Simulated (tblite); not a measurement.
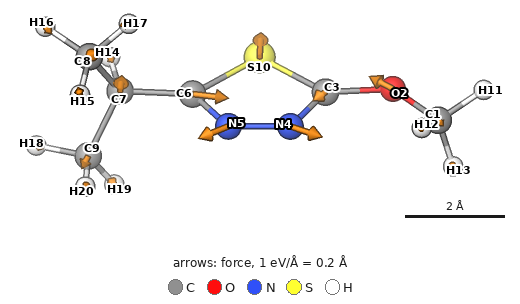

Starting geometry of C₆H₁₀N₂OS with the computed forces as orange arrows. The picture is a ball-and-stick view, seen at a tilt.

These are results of GFN2-xTB geometry optimisation, gas phase in tblite 0.8.0, not measurements. 

Question: Is this structure relaxed? If not, where do the atoms go?

Answer: It isn't relaxed: the largest force vector, on S10, is 4.15 eV/Å. The final displacements have little in common with the starting forces (cosine between the two patterns 0.26). After 98 geometry steps the energy has fallen by 1.935 eV. H13 moves most after the best rigid fit: 0.76 Å. Largest moves by element: H 0.76 Å, O 0.34 Å, S 0.33 Å, N 0.30 Å, C 0.29 Å. Some distances before and after: N4–N5 1.259 → 1.331 Å, O2–C3 1.374 → 1.320 Å, C6–S10 1.814 → 1.772 Å, C7–H14 1.130 → 1.094 Å. Bond angles that change, for instance: N5–C6–S10 97.0° → 112.9°, N4–C3–S10 98.3° → 114.1°, O2–C3–S10 134.6° → 119.2°. Among other motions, torsion angles change about C1–O2 by about 35°, C7–C8 by about 30°. The run took 0.89 s on 1 thread of Arm Neoverse V1 (shared host).
